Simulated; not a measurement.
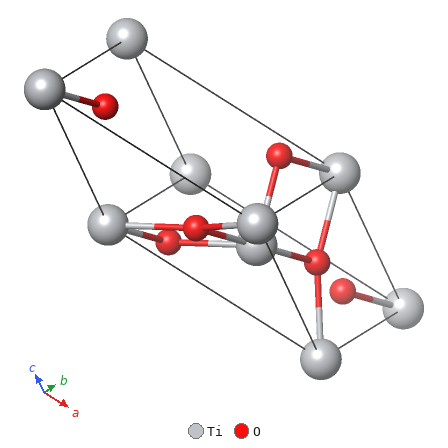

System: TiO₂, space group I4_1/amd (No. 141) (cell built by us, not taken from a database). The picture shows the cell.

Structure:
```
CELL_PARAMETERS angstrom
-1.88890 1.88890 4.88755
1.88890 -1.88890 4.88755
1.88890 1.88890 -4.88755
ATOMIC_POSITIONS crystal
Ti 0.75000 0.25000 0.50000
Ti 0.00000 0.00000 0.00000
O 0.54500 0.04500 0.50000
O 0.79500 0.79500 0.00000
O 0.20500 0.20500 0.00000
O 0.95500 0.45500 0.50000
```

How it was computed, with an electronic-structure code: Born effective charges by linear response at the zone centre, in units of the proton charge, Cartesian axes of the given cell; DFT, r2SCAN, plane waves, PAW. Level: r2SCAN, no spin polarisation.

```csv
setting,value
periodic directions,3
potentials,PAW
wave cutoff,500 eV
k mesh,8×8×8
```

Predict the mean Born effective charge of each atom. The cases: Ti 1; Ti 2; O 1; O 2; O 3; O 4.

Ti 1 and Ti 2 share the largest size, 6.15 e, and the charges add up to 0.00 e. O 1, O 2, O 3 and O 4 are equally anisotropic; for O 1: its diagonal components run from −5.30 to −1.11 e.

| atom | mean Born effective charge (e) | Born charge xx (e) | Born charge zz (e) |
| --- | --- | --- | --- |
| Ti 1 | 6.15 | 6.406 | 5.635 |
| Ti 2 | 6.15 | 6.406 | 5.635 |
| O 1 | −3.07 | −1.107 | −2.817 |
| O 2 | −3.07 | −5.299 | −2.817 |
| O 3 | −3.07 | −1.107 | −2.817 |
| O 4 | −3.07 | −5.299 | −2.817 |

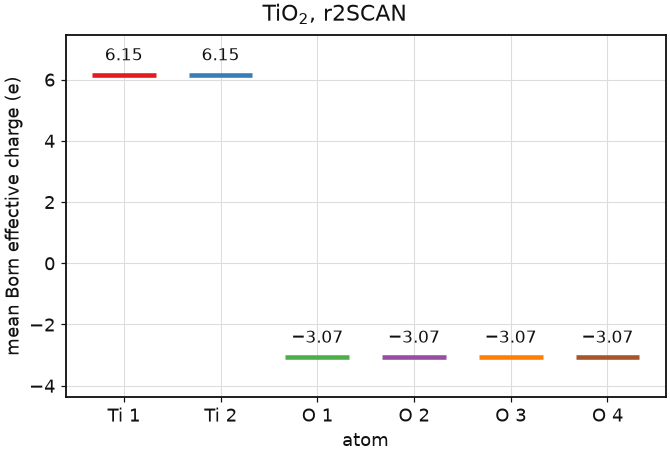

Note: empty bands loosely converged; reference bands not vouched for.

Time and hardware: the run behind this (6 atoms in its input) took 2 min of wall time on one NVIDIA H100 GPU, with 2 threads of AMD EPYC 7R13 (Zen 3). The host was shared with other jobs. The program was a development build.
